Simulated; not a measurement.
## W2N3: geometry relaxation

- system: W2N3 (P-3m1, 5 atoms in the cell)
- method: DFT r2SCAN, scalar-relativistic, plane waves, PAW, no spin polarisation

The structure was built on a prototype by a generator; it need not be a known phase. It belongs to a series of runs on one base structure; here: A-type sesquioxide type (P-3m1, No. 164). Figures and captions count atoms from 1; the log counts them from 0 in places.

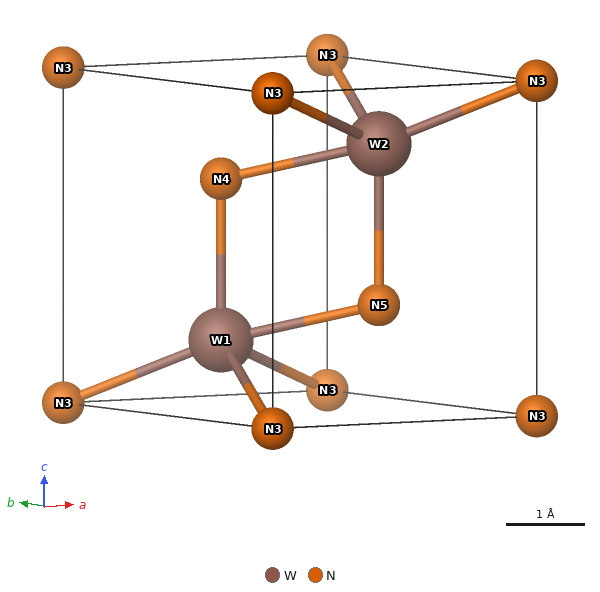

**Figure 1.** The structure as given in the input (ball-and-stick view of the cell of the calculation, seen at an oblique angle; atoms are numbered from 1 in the order of the input). Near neighbours in the crystal (not all of them lie inside the picture): W has 8 N at 2.09 to 2.26 Å and 3 W at 2.71 Å; N has 6 W at 2.25 Å; N has 5 W at 2.09 to 2.26 Å.

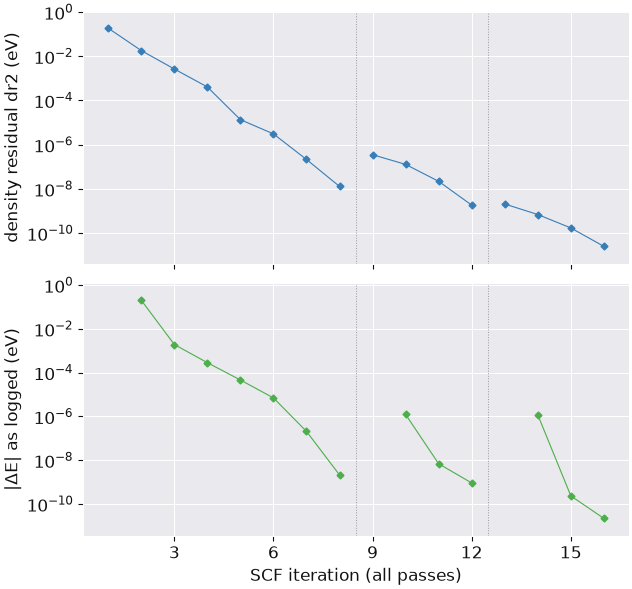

**Figure 2.** Convergence of the self-consistent field: density residual dr2 and size of the energy change against the SCF iteration. The dotted lines part the SCF passes of the relaxation: geometry steps, rejected trials and re-solves on a re-selected basis. The passes take 8, 4 and 4 iterations.

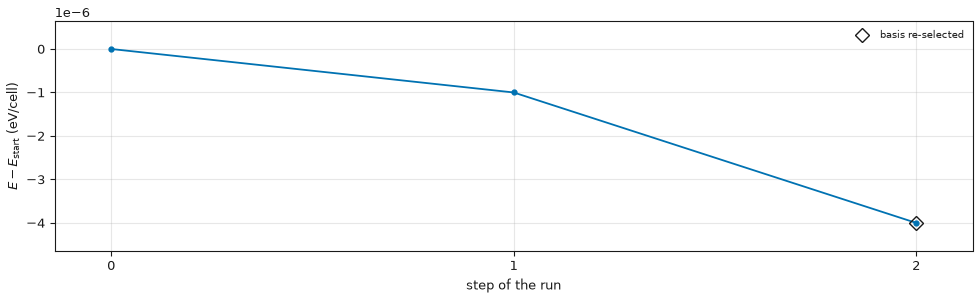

**Figure 3.** Progress of the relaxation, step by step (the first geometry is step 0 here and step 1 in the log). No atom moves by more than 0.005 Å. The lattice vectors keep their values. The space group stays P-3m1 (No. 164). After 1 geometry step the energy has fallen by next to nothing (0.0 meV per cell of the calculation). The largest force component goes from 0.0028 to 0.0018 eV/Å. The pressure goes from 0.01 to 0.00 GPa. A last SCF at the same geometry on a re-selected plane-wave basis shifts the energy by next to nothing (0.0 meV per cell of the calculation).

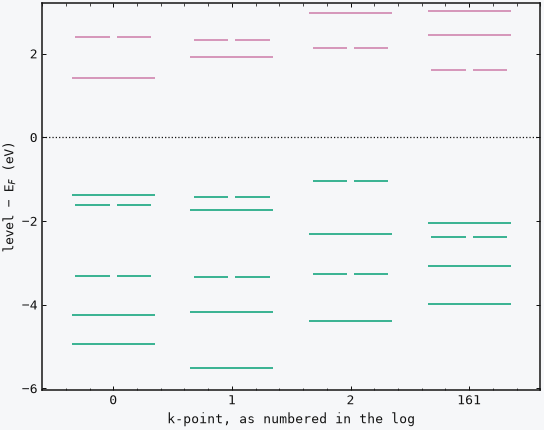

**Figure 4.** Kohn–Sham levels near the Fermi level (dotted) at the few k-points that the log prints; levels within 0.02 eV of each other stand side by side. The system is metallic on the full mesh.

These pictures come from the run below.

**The input**
```yaml
crystal:
  lattice:
    - [3.584327282, 0.0, 0.0]
    - [-1.792163641, 3.1041184817, 0.0]
    - [0.0, 0.0, 4.3527206316]
  atoms:
    - { symbol: W, position: [0.3333333333, 0.6666666667, 0.200971203] }
    - { symbol: W, position: [0.6666666667, 0.3333333333, 0.799028797] }
    - { symbol: "N", position: [0.0, 0.0, 0.0] }
    - { symbol: "N", position: [0.3333333333, 0.6666666667, 0.6817510512] }
    - { symbol: "N", position: [0.6666666667, 0.3333333333, 0.3182489488] }
basis:
  ecutwfc: 500
kpoints:
  mp_grid: { grid: [12, 12, 10] }
hamiltonian:
  xc: r2scan
scf:
  occupations: { method: gaussian, width: 0.1 }
output:
  forces: true
  stress: true
  eigenvalues: true
relax:
  adjacent_minimum: "off"
  f_tol: 0.01
  max_steps: 80
  cell: { stress_tol: 0.05 }
```

Launch command:
```bash
dft run input.yaml --threads 1 --pin off --max-ram 3072MiB --backend cpu --events-out ev --progress --plain --runs-dir out
```

**Output**
```
Engine: dft, aarch64-unknown-linux-gnu
Pseudopotentials: kind: paw
Pseudopotential: W, paw, valence charge 14, recommended cutoff 500 eV (meta_gga), W.paw
Pseudopotential: N, paw, valence charge 5, recommended cutoff 500 eV (meta_gga), N.paw
Functional definition: r2SCAN
  parameter k0 = 0.174
  parameter k1 = 0.065
  parameter a1 = 4.9479
  exchange = r2scan_x(k0 = k0, k1 = k1, a1 = a1)
  correlation = r2scan_c
Crystal: 5 atoms, lattice volume = 48.429 Å³
Basis set: ecut = 500 eV, 1263 PW (Γ), exchange–correlation on 108×108×128 points (64 copies of the dense FFT grid, shifted against one another)
Bands: 27, of which v1, the nominal top of the filled ones, is band 22 counted from 1 (21 counted from 0)
Symmetry: 12 space group operations
Space group: P-3m1 (ITA 164), of the structure as read, at distance tolerance 3.6e-5 Å
k-points: 162 of 1440
Non-local potential: W, projectors of the file, l = 0: 3, l = 1: 2, l = 2: 2, l = 3: 1
Non-local potential: N, projectors of the file, l = 0: 2, l = 1: 2, l = 2: 1
PAW form: soft (Blöchl's): semilocal exchange-correlation on the pseudo side does not see the compensation charge
PAW frozen core: W, regenerated for the run's functional (the file was generated under x = pbe(κ = 0.804, μ = 0.2195149727645171), c = pbe(β = 0.06672455060314922))
PAW frozen core: N, regenerated for the run's functional (the file was generated under x = pbe(κ = 0.804, μ = 0.2195149727645171), c = pbe(β = 0.06672455060314922))
PAW one-centre angular grid: W, 590 points (default); XC on 160 Gauss nodes
PAW one-centre angular grid: N, 302 points (default); XC on 160 Gauss nodes
Initial density: superposition of atomic densities (neutral atoms: chi_scale 0, normalization atom), corrected by the library's trained network
Initial wavefunctions: pseudopotential atomic-orbital guess
Functional: x = r2scan, c = r2scan; τ floored in thin density (d = 2e-4 eV/Å³)
SCF iter   1: F=—  HF=-21949.149772 eV  |F-HF|=—  |Δ(HF+E_count)|=         —  Δρ=1.82e-2  dr2=1.85e-1  dr2_τ=4.72e-1  ethr=1.77e-3  ⟨swp⟩=6.1  Hψ=19523  notcnv=0
preconditioner: auto → LDOS  [metal: Δε(μ)=0.013 eV  Ē_g=10.306 eV  σ=0.100 eV  W_gap=0.07  n_scr=20 (ndim 8)  ℏωp=27.7 eV  f_vac=0.011  D(μ)=2.15/eV (n_scr^D=20)  β→1.0]
SCF iter   2: F=—  HF=-21949.352139 eV  |F-HF|=—  |Δ(HF+E_count)|=   2.02e-1  Δρ=6.16e-3  dr2=1.80e-2  dr2_τ=8.59e-3  ethr=4.30e-4  ⟨swp⟩=2.0  Hψ=8568  notcnv=0  defer=169
preconditioner: auto → Kerker (q_TF=auto, 2.675 Å⁻¹)  [metal: Δε(μ)=0.004 eV  Ē_g=10.160 eV  σ=0.100 eV  W_gap=0.02  n_scr=20 (ndim 8)  ℏωp=27.7 eV  f_vac=0.008  D(μ)=2.28/eV (n_scr^D=22)  β→0.5]
SCF iter   3: F=—  HF=-21949.350216 eV  |F-HF|=—  |Δ(HF+E_count)|=   1.92e-3  Δρ=2.68e-3  dr2=2.64e-3  dr2_τ=2.45e-4  ethr=4.18e-5  ⟨swp⟩=2.0  Hψ=5730  notcnv=0  defer=169
SCF iter   4: F=—  HF=-21949.350500 eV  |F-HF|=—  |Δ(HF+E_count)|=   2.84e-4  Δρ=8.16e-4  dr2=4.06e-4  dr2_τ=9.04e-5  ethr=6.13e-6  ⟨swp⟩=2.1  Hψ=6813  notcnv=0  defer=169
SCF iter   5: F=—  HF=-21949.350454 eV  |F-HF|=—  |Δ(HF+E_count)|=   4.59e-5  Δρ=2.10e-4  dr2=1.35e-5  dr2_τ=1.44e-6  ethr=9.43e-7  ⟨swp⟩=2.0  Hψ=6178  notcnv=0  defer=169
SCF iter   6: F=—  HF=-21949.350461 eV  |F-HF|=—  |Δ(HF+E_count)|=   6.99e-6  Δρ=7.76e-5  dr2=3.07e-6  dr2_τ=2.98e-7  ethr=3.14e-8  ⟨swp⟩=2.0  Hψ=7012  notcnv=0  defer=169
SCF iter   7: F=—  HF=-21949.350461 eV  |F-HF|=—  |Δ(HF+E_count)|=   2.06e-7  Δρ=1.94e-5  dr2=2.14e-7  dr2_τ=4.42e-8  ethr=7.15e-9  ⟨swp⟩=2.0  Hψ=6413  notcnv=0  defer=169
SCF iter   8: F=-21949.350461 eV  HF=-21949.350461 eV  |F-HF|=4.11e-9  |Δ(HF+E_count)|=   2.11e-9  Δρ=5.24e-6  dr2=1.29e-8  dr2_τ=4.76e-10  ethr=2.33e-10  ⟨swp⟩=10.5  Hψ=19149  notcnv=0
SCF 1 converged in 8 iterations: F = -21949.350461 eV  dr2 = 1.29e-8
  greatest PAW one-centre occupation: 0.999 electrons in one spin orbital (limit 2), on the W atom at site 1 (counted from 0), in its partial waves of l = 0
relax step   1: F+E_penalty+E_count = -21949.35046095 eV  Δ(F+E_penalty+E_count) = +0.000e0 eV  max|allowed force component| = 2.800e-3 eV/Å  Δτ_max = 0.0000 Å  P = +0.011 GPa  Ω = 48.429 Å³  (8 SCF iters, dr2 threshold 1.00e-7 eV, accepted)
Crystal: 5 atoms, lattice volume = 48.430 Å³
Initial density: handed on by an earlier stage of this run
Initial wavefunctions: those handed on with the density
iter 1 solved again at ethr=8.29e-10 eV; its pass at ethr=3.10e-3 eV (dr2=3.56e-7 eV) is discarded
SCF iter   1: F=—  HF=-21949.350461 eV  |F-HF|=—  |Δ(HF+E_count)|=         —  Δρ=3.61e-5  dr2=3.51e-7  dr2_τ=4.23e-6  ethr=8.29e-10  ⟨swp⟩=3.3  Hψ=27254  notcnv=0
preconditioner: auto → Kerker (q_TF=auto, 2.675 Å⁻¹)  [metal: Δε(μ)=0.006 eV  Ē_g=10.161 eV  σ=0.100 eV  W_gap=0.03  n_scr=20 (ndim 8)  ℏωp=27.7 eV  f_vac=0.006  D(μ)=2.28/eV (n_scr^D=22)]
SCF iter   2: F=—  HF=-21949.350462 eV  |F-HF|=—  |Δ(HF+E_count)|=   1.22e-6  Δρ=2.23e-5  dr2=1.28e-7  dr2_τ=8.01e-9  ethr=8.16e-10  ⟨swp⟩=2.0  Hψ=7551  notcnv=0
SCF iter   3: F=—  HF=-21949.350462 eV  |F-HF|=—  |Δ(HF+E_count)|=   6.84e-9  Δρ=6.25e-6  dr2=2.19e-8  dr2_τ=4.49e-9  ethr=2.98e-10  ⟨swp⟩=2.1  Hψ=6134  notcnv=0
SCF iter   4: F=-21949.350462 eV  HF=-21949.350462 eV  |F-HF|=1.02e-10  |Δ(HF+E_count)|=  9.09e-10  Δρ=2.39e-6  dr2=1.84e-9  dr2_τ=6.51e-10  ethr=2.89e-11  ⟨swp⟩=5.1  Hψ=15658  notcnv=0
SCF 2 converged in 4 iterations: F = -21949.350462 eV  dr2 = 1.84e-9
relax step   2: F+E_penalty+E_count = -21949.35046231 eV  Δ(F+E_penalty+E_count) = -1.356e-6 eV  max|allowed force component| = 1.840e-3 eV/Å  Δτ_max = 0.0001 Å  P = +0.004 GPa  Ω = 48.430 Å³  energy of the carried Pulay correction = -8.954e-7 eV  (4 SCF iters, dr2 threshold 1.24e-8 eV, accepted)
Initial wavefunctions: pseudopotential atomic-orbital guess (no wavefunctions were taken with the density)
iter 1 solved again at ethr=5.94e-8 eV; its pass at ethr=3.10e-3 eV (dr2=2.55e-5 eV) is discarded
SCF iter   1: F=—  HF=-21949.350466 eV  |F-HF|=—  |Δ(HF+E_count)|=         —  Δρ=2.63e-6  dr2=2.07e-9  dr2_τ=7.00e-10  ethr=5.94e-8  ⟨swp⟩=4.1  Hψ=32530  notcnv=0
eigensolver tolerance schedule: the retry pair's looser diagonalisation over-reported the residual by 12345.13 of it (diagonalisation noise at 0.31 of the residual, at the tolerance the schedule requests for it); recorded, not acted on — ethr = c·dr2/N_el stays at c = 1.0e-1
SCF iter   2: F=—  HF=-21949.350465 eV  |F-HF|=—  |Δ(HF+E_count)|=   1.17e-6  Δρ=1.36e-6  dr2=6.92e-10  dr2_τ=6.23e-11  ethr=4.81e-12  ⟨swp⟩=3.9  Hψ=11368  notcnv=0
SCF iter   3: F=—  HF=-21949.350465 eV  |F-HF|=—  |Δ(HF+E_count)|=  2.33e-10  Δρ=6.29e-7  dr2=1.71e-10  dr2_τ=2.64e-11  ethr=1.61e-12  ⟨swp⟩=2.3  Hψ=5958  notcnv=0
SCF iter   4: F=-21949.350465 eV  HF=-21949.350465 eV  |F-HF|=3.64e-12  |Δ(HF+E_count)|=  2.18e-11  Δρ=2.14e-7  dr2=2.51e-11  dr2_τ=6.81e-12  ethr=1.00e-12  ⟨swp⟩=6.6  Hψ=19237  notcnv=0
SCF 3 converged in 4 iterations: F = -21949.350465 eV  dr2 = 2.51e-11
relax step   3: F+E_penalty+E_count = -21949.35046462 eV  Δ(F+E_penalty+E_count) = -2.309e-6 eV  max|allowed force component| = 1.825e-3 eV/Å  Δτ_max = 0.0000 Å  P = +0.004 GPa  Ω = 48.430 Å³  stress off target by 3.70e-2 GPa  SCF on the basis re-selected at this cell (its energy is not comparable with the rows above)  (4 SCF iters)
basis re-selected at this cell: Δ(F+E_penalty+E_count) = -2.309e-6 eV, ΔP = -0.000 GPa vs the last step (what re-selecting the basis moved, of the pressure what is left beyond the Pulay correction that the steps carried, after the strain that the cell walked since its last selection, with what the two solves' SCF thresholds leave and, on support functions, any second-order correction that the steps lacked; it is no measure of the basis error at this ecutwfc). This SCF's stress stands 3.70e-2 GPa from its target on what of the cell is left free (relax.cell.stress_tol is 5.00e-2 GPa) and its largest allowed force component is 1.82e-3 eV/Å (relax.f_tol is 1.00e-2 eV/Å): within both
SCF converged after 4 iterations
Free energy (F): -21949.350465 eV
Harris-Foulkes:  -21949.350465 eV  (|F-HF|=3.64e-12)
Internal energy: -21949.339078 eV  (E = F + TS)
E sigma→0 (E₀):  -21949.344771 eV
Entropy (-TS):   -0.011387 eV (-2.277 meV/atom)
Fermi energy:    19.510805 eV
--- Per-component energies (eV) ---
  E_band       = -157.813239
  E_kinetic    = 1301.436418
  E_local      = -1777.223886  (includes V_loc(G=0)·N_el)
  E_nonlocal   = 136.453338
  E_hartree    = 619.639921
  E_xc         = -678.774202
  E_vxc        = -774.904040  (∫ρ·V_xc dr)
  E_paw        = -17571.685046  (= ΣΔE_a)
  E_vpaw       = -323.650110  (= ΣTr[D̂ρ^β])
  E_aug_tail   = -0.000043  (compensation charges beyond the density's cutoff)
  E_vtau       = 40.795170  (kinetic-family band-sum trace: ∫τ·v_τ [+ j·A + Jᵃ·Aᵃ] dr)
  E_ewald      = -3977.920986
  E_core_change = -1.264591  (= ΣΔE_core)
  E_smearing   = -0.011387  (= −TS)
  E_closure    = 0.000000  (closes the sum)
  Σ components = -21949.350465   (vs F -21949.350465, Δ=0.00e0)
--- Forces (eV/Å), atoms counted from 1 ---
  atom   1  W      0.00000000     0.00000000     0.00182462
  atom   2  W     -0.00000000    -0.00000000    -0.00182462
  atom   3  N      0.00000000    -0.00000000     0.00000000
  atom   4  N     -0.00000000    -0.00000000     0.00074553
  atom   5  N      0.00000000     0.00000000    -0.00074553
  max |Σ_I F_I| component: 1.16e-17 eV/Å
--- Stress (GPa, compression-positive) ---
       -0.012195      -0.000000      -0.000000
       -0.000000      -0.012195      -0.000000
       -0.000000      -0.000000       0.037045
  P = ⅓ Tr σ = 0.0042 GPa (0.042 kbar)
--- Band table (eV; the first three rows and the last of 162) ---
  k-point 0: bands = ["-57.7433", "-57.6226", "-21.7063", "-21.4003", "-21.4003", "-21.0430", "-21.0430", "-21.0174", "0.2077", "2.9081", "5.0221", "11.2231", "11.2231", "13.1789", "13.1789", "14.5791", "15.2703", "16.1939", "16.1939", "17.8943", "17.8943", "18.1298", "20.9379", "21.9134", "21.9134", "23.0169", "25.0398"]
  k-point 1: bands = ["-57.7426", "-57.6233", "-21.6964", "-21.3976", "-21.3976", "-21.0457", "-21.0457", "-21.0308", "0.2856", "2.8926", "5.0717", "11.1426", "11.1426", "13.2249", "13.2249", "13.9942", "15.3318", "16.1718", "16.1718", "17.7825", "18.0841", "18.0841", "21.4385", "21.8274", "21.8274", "23.4816", "25.0821"]
  k-point 2: bands = ["-57.7407", "-57.6253", "-21.6684", "-21.3903", "-21.3903", "-21.0680", "-21.0530", "-21.0530", "0.5077", "2.8249", "5.2283", "10.9612", "10.9612", "12.9159", "13.2838", "13.2838", "15.1135", "16.2495", "16.2495", "17.1989", "18.4648", "18.4648", "21.6454", "21.6454", "22.4910", "24.5608", "25.1500"]
  k-point 161: bands = ["-57.6789", "-57.6789", "-21.7125", "-21.7125", "-21.5512", "-21.0626", "-20.9604", "-20.9604", "3.4600", "3.5303", "3.5303", "10.3193", "10.3193", "12.0091", "13.4511", "13.4511", "15.5387", "16.4271", "17.1248", "17.1248", "17.4738", "21.1276", "21.1276", "21.9615", "22.5359", "22.7584", "22.7584"]
--- Relaxed structure (2 steps of the walk, 2 accepted, 1 SCFs on fresh bases) ---
  F+E_penalty+E_count = -21949.35046462 eV   max|allowed force component| = 1.825e-3 eV/Å   (the final SCF, on the basis selected at the relaxed cell)
  cell:  # Å, volume = 48.4304 Å³
    - [3.584177533118812, 1.0100540731329466e-33, 2.6995563103952313e-20]
    - [-1.792088766559406, 3.1039887953543324, -1.3497781551975282e-20]
    - [3.278276095883528e-20, 1.2265853135757393e-33, 4.3531977638981525]
  atoms:
    - { symbol: W, position: [0.33333333333333326, 0.6666666666666665, 0.20094761919452536] }
    - { symbol: W, position: [0.6666666666666665, 0.33333333333333326, 0.7990523808054744] }
    - { symbol: N, position: [-9.045935324637493e-36, -5.170361987749913e-37, -1.2454304609103372e-21] }
    - { symbol: N, position: [0.33333333333333326, 0.6666666666666665, 0.6817196831862741] }
    - { symbol: N, position: [0.6666666666666665, 0.33333333333333326, 0.31828031681372554] }
```

**Trajectory as extended XYZ (Å, eV, eV/Å), 3 frames, from step=1 to step=3**
```
5
Lattice="3.5843 0.0000 0.0000 -1.7922 3.1041 0.0000 0.0000 0.0000 4.3527" Properties=species:S:1:pos:R:3:forces:R:3 step=1 energy=-21949.35046 pressure_GPa=0.01
W     0.0000    2.0694    0.8748    0.0000   0.0000  -0.0028
W     1.7922    1.0347    3.4779    0.0000   0.0000   0.0028
N     0.0000    0.0000    0.0000    0.0000   0.0000   0.0000
N     0.0000    2.0694    2.9675    0.0000   0.0000  -0.0005
N     1.7922    1.0347    1.3852    0.0000   0.0000   0.0005
5
Lattice="3.5842 0.0000 0.0000 -1.7921 3.1040 0.0000 0.0000 0.0000 4.3532" Properties=species:S:1:pos:R:3:forces:R:3 step=2 energy=-21949.35046 pressure_GPa=0.00
W     0.0000    2.0693    0.8748    0.0000   0.0000   0.0018
W     1.7921    1.0347    3.4784    0.0000   0.0000  -0.0018
N     0.0000    0.0000    0.0000    0.0000   0.0000   0.0000
N     0.0000    2.0693    2.9677    0.0000   0.0000   0.0007
N     1.7921    1.0347    1.3855    0.0000   0.0000  -0.0007
5
Lattice="3.5842 0.0000 0.0000 -1.7921 3.1040 0.0000 0.0000 0.0000 4.3532" Properties=species:S:1:pos:R:3:forces:R:3 step=3 energy=-21949.35046 pressure_GPa=0.00
W     0.0000    2.0693    0.8748    0.0000   0.0000   0.0018
W     1.7921    1.0347    3.4784    0.0000   0.0000  -0.0018
N     0.0000    0.0000    0.0000    0.0000   0.0000   0.0000
N     0.0000    2.0693    2.9677    0.0000   0.0000   0.0007
N     1.7921    1.0347    1.3855    0.0000   0.0000  -0.0007
```

**Key numbers**

| quantity | value |
| --- | --- |
| outcome | converged |
| space group (tolerance 0.01 Å) | P-3m1 (164) |
| electrons treated | 43 |
| free energy | −21949.3505 eV |
| Fermi energy | 19.511 eV |
| gap on the k-point mesh | none (metallic) |
| pressure | 0.00 GPa |
| final volume | 48.43 Å³ |
| largest force (length of the vector) at the end | 0.002 eV/Å |
| final cell | a = 3.584 Å, b = 3.584 Å, c = 4.353 Å, α = 90.00°, β = 90.00°, γ = 120.00° |
| hardware | 1 thread of Arm Neoverse V2, 24 GiB of memory available, shared host |
| wall time | 66 s |
| peak memory | 0.58 GiB |

**Notes**

Spin–orbit coupling is left out, which matters for W. The cell holds an odd number of electrons but the run has no spin polarisation, so it comes out as a metal.
